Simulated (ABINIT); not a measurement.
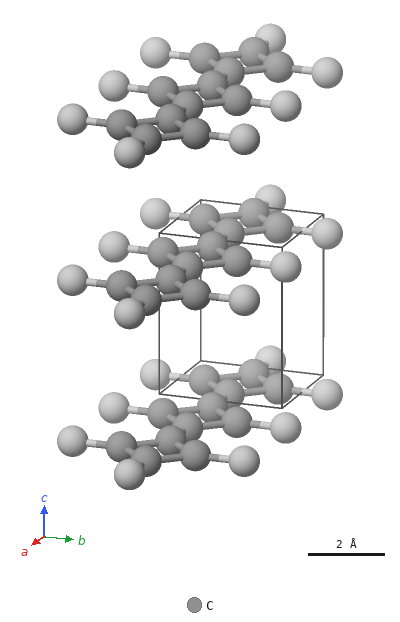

Fig. 1: The structure as given in the input (ball-and-stick view of the cell of the calculation, repeated 3 × 1 × 2, seen slightly off an axis; neighbours outside the cell are drawn fainter). An atom can appear more than once, as a periodic image. Near neighbours in the periodic cell (some may lie outside the picture): C has 3 C at 1.37 to 1.47 Å.

Run report: C, single-point calculation

C (P-1, 4 atoms in the cell), computed with Kohn-Sham DFT of a periodic cell, LDA, HGH LDA, no spin polarisation (ABINIT 10.8.3).

The structure was built on a prototype by a generator; it need not be a known phase.

**Input**
```
pp_dirpath "./"
pseudos "C.hgh"

acell 3*1.0
rprim
     6.5415855571     0.0249424951    -0.0037095324
     0.0249424951     6.4953363999    -0.0787373287
    -0.0047772276    -0.1014216011     8.3628865885
ntypat 1
znucl 6
natom 4
typat 1 1 1 1
xred
     0.1990900000     0.5000000000     0.0000000000
     0.8009100000     0.5000000000     0.0000000000
     0.5000000000     0.1990900000     0.0000000000
     0.5000000000     0.8009100000     0.0000000000
chkprim 0
chksymtnons 0
tolsym 1.0e-6

ecut 45.0

kptopt 1
ngkpt 6 6 4
nshiftk 1
shiftk 0.0 0.0 0.0

ixc 7

nband 12
occopt 3
tsmear 0.05 eV

nstep 100
tolvrs 1.0e-10

iomode 3
prtwf 0
prtden 0
prteig 0
prtebands 0
enunit 2
```

Hardware: 4 threads of Intel Xeon (Granite Rapids), 192 GiB of memory available, shared host.

Launched with:
```bash
mpirun --bind-to none -np 4 abinit run.abi > log 2>&1
```

**What the program printed**
```
.Version 10.8.3 of ABINIT
 Symmetries : space group P-1 (#  2); Bravais aP (primitive triclinic)
================================================================================
 Values of the parameters that define the memory need of the present run
     intxc =       0    ionmov =       0      iscf =       7    lmnmax =       1
     lnmax =       1     mgfft =      54  mpssoang =       2    mqgrid =    3001
     natom =       4  nloc_mem =       1    nspden =       1   nspinor =       1
    nsppol =       1      nsym =       2    n1xccc =       0    ntypat =       1
    occopt =       3   xclevel =       1
       mpw =        5141          nfft =       86400          nkpt =          76
================================================================================
================================================================================

--------------------------------------------------------------------------------
------------- Echo of variables that govern the present computation ------------
--------------------------------------------------------------------------------
 -outvars: echo values of preprocessed input variables --------
            acell      1.0000000000E+00  1.0000000000E+00  1.0000000000E+00 Bohr
              amu      1.20110000E+01
          chkprim           0
      chksymtnons           0
             ecut      4.50000000E+01 Hartree
           enunit           2
                       outvar_i_n : Printing only first  50 k-points.
              ixc           7
                       outvar_i_n : Printing only first  50 k-points.
         kptrlatt        6    0    0      0    6    0      0    0    4
          kptrlen      3.34540117E+01
            natom           4
            nband          12
            ngfft          40      40      54
             nkpt          76
            nstep         100
             nsym           2
           ntypat           1
                       prtocc : prtvol=0, do not print more k-points.
           occopt           3
           prtden           0
        prtebands           0
           prteig           0
            prtwf           0
            rprim      6.5415855571E+00  2.4942495100E-02 -3.7095324000E-03
                       2.4942495100E-02  6.4953363999E+00 -7.8737328700E-02
                      -4.7772276000E-03 -1.0142160110E-01  8.3628865885E+00
          spgroup           2
           tolsym      1.00000000E-06
           tolvrs      1.00000000E-10
           tsmear      1.83746611E-03 Hartree
            typat      1  1  1  1
                       outvars : Printing only first  50 k-points.
           xangst      6.9578099074E-01  1.7212197877E+00 -2.1223813655E-02
                       2.7790760069E+00  1.7291632099E+00 -2.2405186320E-02
                       1.7334567877E+00  6.9090846208E-01 -9.2767839374E-03
                       1.7414002099E+00  2.7594745355E+00 -3.4352216038E-02
            xcart      1.3148355161E+00  3.2526340013E+00 -4.0107195156E-02
                       5.2516925361E+00  3.2676448937E+00 -4.2339665944E-02
                       3.2757585799E+00  1.3056277714E+00 -1.7530580971E-02
                       3.2907694723E+00  5.2146511236E+00 -6.4916280129E-02
             xred      1.9909000000E-01  5.0000000000E-01  2.8395116256E-19
                       8.0091000000E-01  5.0000000000E-01  1.1192451392E-18
                       5.0000000000E-01  1.9909000000E-01  2.7343041714E-19
                       5.0000000000E-01  8.0091000000E-01 -1.5251933579E-19
            znucl        6.00000

================================================================================

 chkinp: Checking input parameters for consistency.

================================================================================
== DATASET  1 ==================================================================

--- !DatasetInfo
iteration_state: {dtset: 1, }
dimensions: {natom: 4, nkpt: 76, mband: 12, nsppol: 1, nspinor: 1, nspden: 1, mpw: 5141, }
cutoff_energies: {ecut:  45.0, pawecutdg:  -1.0, }
electrons: {nelect:   1.60000000E+01, charge:   0.00000000E+00, occopt:   3.00000000E+00, tsmear:   1.83746611E-03, }
meta: {optdriver: 0, ionmov: 0, optcell: 0, iscf: 7, paral_kgb: 0, }
...

 Exchange-correlation functional for the present dataset will be:
  LDA: Perdew-Wang 92 LSD fit to Ceperley-Alder data - ixc=7
  J.P.Perdew and Y.Wang, PRB 45, 13244 (1992)

 Real(R)+Recip(G) space primitive vectors, cartesian coordinates (Bohr,Bohr^-1):
 R(1)=  6.5415856  0.0249425 -0.0037095  G(1)=  0.1528704 -0.0005861  0.0000802
 R(2)=  0.0249425  6.4953364 -0.0787373  G(2)= -0.0005861  0.1539815  0.0018671
 R(3)= -0.0047772 -0.1014216  8.3628866  G(3)=  0.0000623  0.0014495  0.1195936
 Unit cell volume ucvol=  3.5527983E+02 bohr^3
 Angles (23,13,12)=  9.13894535E+01  9.00678644E+01  8.95611574E+01 degrees

 getcut: wavevector=  0.0000  0.0000  0.0000  ngfft=  40  40  54
         ecut(hartree)=     45.000   => boxcut(ratio)=   2.02495

--- Pseudopotential description ------------------------------------------------
- pspini: atom type   1  psp file is ./C.hgh
    3    1    1    0      2001   0.00000      pspcod,pspxc,lmax,lloc,mmax,r2well

 pspatm : COMMENT -
  the projectors are not normalized,
  so that the KB energies are not consistent with
  definition in PRB44, 8503 (1991).
  However, this does not influence the results obtained hereafter.

  -1.08606363E+01                                ecore*ucvol(ha*bohr**3)
--------------------------------------------------------------------------------

================================================================================

--- !BeginCycle
iteration_state: {dtset: 1, }
solver: {iscf: 7, nstep: 100, nline: 4, wfoptalg: 0, }
tolerances: {tolvrs: 1.00E-10, }
...

     iter   Etot(hartree)      deltaE(h)  residm     vres2
 ETOT  1  -22.711708398358    -2.271E+01 8.829E-02 2.997E+02
 ETOT  2  -22.760015830336    -4.831E-02 1.338E-02 1.930E+01
 ETOT  3  -22.760273603628    -2.578E-04 2.208E-03 5.957E+00
 ETOT  4  -22.760372356019    -9.875E-05 2.677E-03 5.791E-01
 ETOT  5  -22.760436253667    -6.390E-05 2.781E-03 3.957E-02
 ETOT  6  -22.760439013325    -2.760E-06 2.795E-03 9.261E-04
 ETOT  7  -22.760439057200    -4.388E-08 8.466E-04 5.138E-05
 ETOT  8  -22.760439059489    -2.289E-09 5.166E-04 3.165E-06
 ETOT  9  -22.760439059537    -4.781E-11 1.224E-04 1.371E-07
 ETOT 10  -22.760439059539    -2.188E-12 1.188E-04 1.015E-09
 ETOT 11  -22.760439059538     8.988E-13 9.597E-05 1.955E-11

 At SCF step   11       vres2   =  1.96E-11 < tolvrs=  1.00E-10 =>converged.

 Cartesian components of stress tensor (hartree/bohr^3)
  sigma(1 1)=  4.38268368E-04  sigma(3 2)= -2.33133202E-06
  sigma(2 2)=  2.95934157E-04  sigma(3 1)= -4.81521861E-07
  sigma(3 3)=  1.26374936E-04  sigma(2 1)=  3.44933432E-05

--- !ResultsGS
iteration_state: {dtset: 1, }
comment   : Summary of ground state results
lattice_vectors:
- [  6.5415856,   0.0249425,  -0.0037095, ]
- [  0.0249425,   6.4953364,  -0.0787373, ]
- [ -0.0047772,  -0.1014216,   8.3628866, ]
lattice_lengths: [   6.54163,    6.49586,    8.36350, ]
lattice_angles: [ 91.389,  90.068,  89.561, ] # degrees, (23, 13, 12)
lattice_volume:   3.5527983E+02
convergence: {deltae:  8.988E-13, res2:  1.955E-11, residm:  9.597E-05, diffor: null, }
etotal    :  -2.27604391E+01
entropy   :   0.00000000E+00
fermie    :   9.83145539E-02
cartesian_stress_tensor: # hartree/bohr^3
- [  4.38268368E-04,   3.44933432E-05,  -4.81521861E-07, ]
- [  3.44933432E-05,   2.95934157E-04,  -2.33133202E-06, ]
- [ -4.81521861E-07,  -2.33133202E-06,   1.26374936E-04, ]
pressure_GPa:  -8.4397E+00
xred      :
- [  1.9909E-01,   5.0000E-01,   2.8395E-19,  C]
- [  8.0091E-01,   5.0000E-01,   1.1192E-18,  C]
- [  5.0000E-01,   1.9909E-01,   2.7343E-19,  C]
- [  5.0000E-01,   8.0091E-01,  -1.5252E-19,  C]
cartesian_forces: # hartree/bohr
- [  4.92194045E-03,   1.64422167E-03,  -2.63500578E-05, ]
- [ -4.92194045E-03,  -1.64422167E-03,   2.63500578E-05, ]
- [  1.59648187E-03,   8.36104500E-03,  -1.04007551E-04, ]
- [ -1.59648187E-03,  -8.36104500E-03,   1.04007551E-04, ]
force_length_stats: {min:   5.18937925E-03, max:   8.51273431E-03, mean:   6.85105678E-03, }
...

 Integrated electronic density in atomic spheres:
 ------------------------------------------------
 Atom  Sphere_radius  Integrated_density
    1        2.00000          4.69372217
    2        2.00000          4.69372217
    3        2.00000          4.71956007
    4        2.00000          4.71956007
================================================================================

 ----iterations are completed or convergence reached----

 Mean square residual over all n,k,spin=   27.535E-08; max=  95.969E-06
 reduced coordinates (array xred) for    4 atoms
       0.199090000000      0.500000000000      0.000000000000
       0.800910000000      0.500000000000      0.000000000000
       0.500000000000      0.199090000000      0.000000000000
       0.500000000000      0.800910000000     -0.000000000000
 rms dE/dt=  2.6543E-02; max dE/dt=  5.4356E-02; dE/dt below (all hartree)
    1      -0.032238403318     -0.010804613040      0.000410635369
    2       0.032238403318      0.010804613040     -0.000410635369
    3      -0.010652453862     -0.054355809465      0.001725420682
    4       0.010652453862      0.054355809465     -0.001725420682

 cartesian coordinates (angstrom) at end:
    1      0.69578099074088     1.72121978772822    -0.02122381365514
    2      2.77907600688124     1.72916320989680    -0.02240518631987
    3      1.73345678772677     0.69090846208145    -0.00927678393739
    4      1.74140020989535     2.75947453554356    -0.03435221603762

 cartesian forces (hartree/bohr) at end:
    1      0.00492194045315     0.00164422166510    -0.00002635005782
    2     -0.00492194045315    -0.00164422166510     0.00002635005782
    3      0.00159648186628     0.00836104500274    -0.00010400755106
    4     -0.00159648186628    -0.00836104500274     0.00010400755106
 frms,max,avg= 4.0701413E-03 8.3610450E-03   0.000E+00  0.000E+00  0.000E+00 h/b

 cartesian forces (eV/Angstrom) at end:
    1      0.25309635426816     0.08454927746623    -0.00135497445195
    2     -0.25309635426816    -0.08454927746623     0.00135497445195
    3      0.08209439830832     0.42994222059487    -0.00534828331225
    4     -0.08209439830832    -0.42994222059487     0.00534828331225
 frms,max,avg= 2.0929508E-01 4.2994222E-01   0.000E+00  0.000E+00  0.000E+00 e/A
 length scales=  1.000000000000  1.000000000000  1.000000000000 bohr
              =  0.529177210544  0.529177210544  0.529177210544 angstroms
 Fermi (or HOMO) energy (hartree) =   0.09831   Average Vxc (hartree)=  -0.30926
 Eigenvalues (hartree) for nkpt=  76  k points:
 kpt#   1, nband= 12, wtk=  0.00694, kpt=  0.0000  0.0000  0.0000 (reduced coord)
  -0.59141   -0.30382   -0.28973   -0.23605   -0.22856   -0.14918    0.00311    0.16701
   0.21825    0.24210    0.24798    0.34256
      occupation numbers for kpt#   1
   2.00000    2.00000    2.00000    2.00000    2.00000    2.00000    2.00000    0.00000
   0.00000    0.00000    0.00000    0.00000
 prteigrs : prtvol=0 or 1, do not print more k-points.

 Fermi (or HOMO) energy (eV) =   2.67528   Average Vxc (eV)=  -8.41546
 Eigenvalues (   eV  ) for nkpt=  76  k points:
 kpt#   1, nband= 12, wtk=  0.00694, kpt=  0.0000  0.0000  0.0000 (reduced coord)
 -16.09309   -8.26728   -7.88407   -6.42329   -6.21947   -4.05926    0.08461    4.54464
   5.93891    6.58778    6.74793    9.32160
 prteigrs : prtvol=0 or 1, do not print more k-points.

--- !EnergyTerms
iteration_state     : {dtset: 1, }
comment             : Components of total free energy in Hartree
kinetic             :  1.72225012037480E+01
hartree             :  1.23609302875396E+01
xc                  : -6.86879905389642E+00
Ewald energy        : -9.05734384156378E+00
psp_core            : -3.05692453179189E-02
local_psp           : -3.82108997205222E+01
non_local_psp       :  1.82405890629391E+00
internal            : -2.27601214637188E+01
'-kT*entropy'       : -3.17595819327466E-04
total_energy        : -2.27604390595381E+01
total_energy_eV     : -6.19343098377205E+02
band_energy         : -3.42805660302359E+00
...

 Cartesian components of stress tensor (hartree/bohr^3)
  sigma(1 1)=  4.38268368E-04  sigma(3 2)= -2.33133202E-06
  sigma(2 2)=  2.95934157E-04  sigma(3 1)= -4.81521861E-07
  sigma(3 3)=  1.26374936E-04  sigma(2 1)=  3.44933432E-05

-Cartesian components of stress tensor (GPa)         [Pressure= -8.4397E+00 GPa]
- sigma(1 1)=  1.28943006E+01  sigma(3 2)= -6.85901560E-02
- sigma(2 2)=  8.70668349E+00  sigma(3 1)= -1.41668623E-02
- sigma(3 3)=  3.71807897E+00  sigma(2 1)=  1.01482919E+00

== END DATASET(S) ==============================================================
================================================================================

 -outvars: echo values of variables after computation  --------
            acell      1.0000000000E+00  1.0000000000E+00  1.0000000000E+00 Bohr
           etotal     -2.2760439060E+01
            fcart      4.9219404532E-03  1.6442216651E-03 -2.6350057816E-05
                      -4.9219404532E-03 -1.6442216651E-03  2.6350057816E-05
                       1.5964818663E-03  8.3610450027E-03 -1.0400755106E-04
                      -1.5964818663E-03 -8.3610450027E-03  1.0400755106E-04
            rprim      6.5415855571E+00  2.4942495100E-02 -3.7095324000E-03
                       2.4942495100E-02  6.4953363999E+00 -7.8737328700E-02
                      -4.7772276000E-03 -1.0142160110E-01  8.3628865885E+00
           strten      4.3826836843E-04  2.9593415670E-04  1.2637493558E-04
                      -2.3313320158E-06 -4.8152186080E-07  3.4493343162E-05
           xangst      6.9578099074E-01  1.7212197877E+00 -2.1223813655E-02
                       2.7790760069E+00  1.7291632099E+00 -2.2405186320E-02
                       1.7334567877E+00  6.9090846208E-01 -9.2767839374E-03
                       1.7414002099E+00  2.7594745355E+00 -3.4352216038E-02
             xred      1.9909000000E-01  5.0000000000E-01  2.8395116256E-19
                       8.0091000000E-01  5.0000000000E-01  1.1192451392E-18
                       5.0000000000E-01  1.9909000000E-01  2.7343041714E-19
                       5.0000000000E-01  8.0091000000E-01 -1.5251933579E-19
 Calculation completed.
```

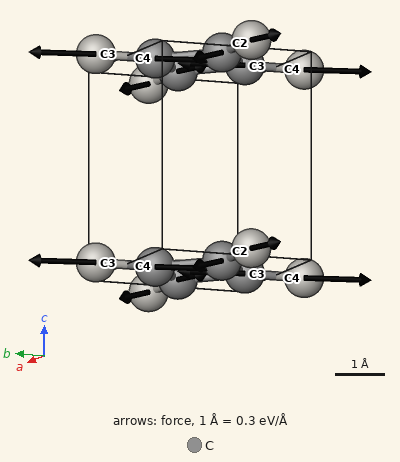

Fig. 2: Forces on the atoms as black arrows (ball-and-stick view of the cell of the calculation, seen at an oblique angle; neighbours outside the cell are drawn fainter; atoms are numbered from 1 in the order of the input). The largest act on C3, C4 (0.44 eV/Å); C1, C2 (0.27 eV/Å). The geometry is not a stationary point of this energy.

**Summary**

```csv
quantity,value
outcome,converged
space group (tolerance 0.01 Å),P-1 (2)
electrons treated,16
free energy,−619.3431 eV
Fermi energy,2.675 eV
gap on the k-point mesh,none (metallic)
pressure,−8.44 GPa
largest force (length of the vector),0.438 eV/Å
wall time,18 s (CPU time 68 s)
peak memory,0.36 GiB
```

**Notes**

Points of doubt noted for this run: cutoff too low for stress.
